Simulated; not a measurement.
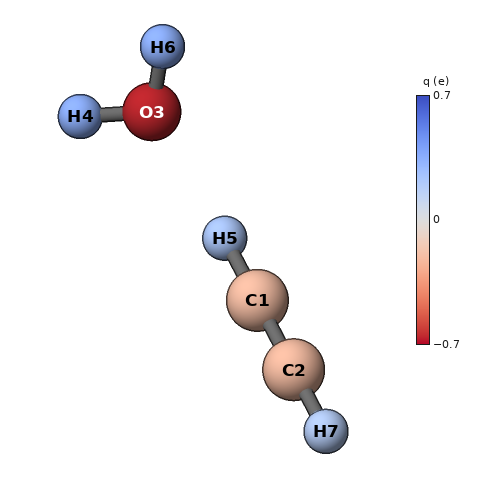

Atoms are coloured by their Mulliken charges. The computed structure is the end point of a PBE0-D4/def2-TZVP optimisation. No frequency run is at hand to confirm it as a minimum. Properties computed with RKS PBE0-D4/def2-TZVP.

List the Mulliken charges.

| atom | value (e) |
| --- | --- |
| C1 | −0.20 |
| C2 | −0.20 |
| O3 | −0.66 |
| H4 | 0.34 |
| H5 | 0.21 |
| H6 | 0.34 |
| H7 | 0.18 |

Mulliken values depend strongly on the basis set and can even reverse the polarity of a bond.

Cost: the PBE0-D4/def2-TZVP run behind this (7 atoms in its input) took 24 s of wall time on 2 threads of Intel Xeon Platinum 8259CL. The host was shared with other jobs. The program was a development build.
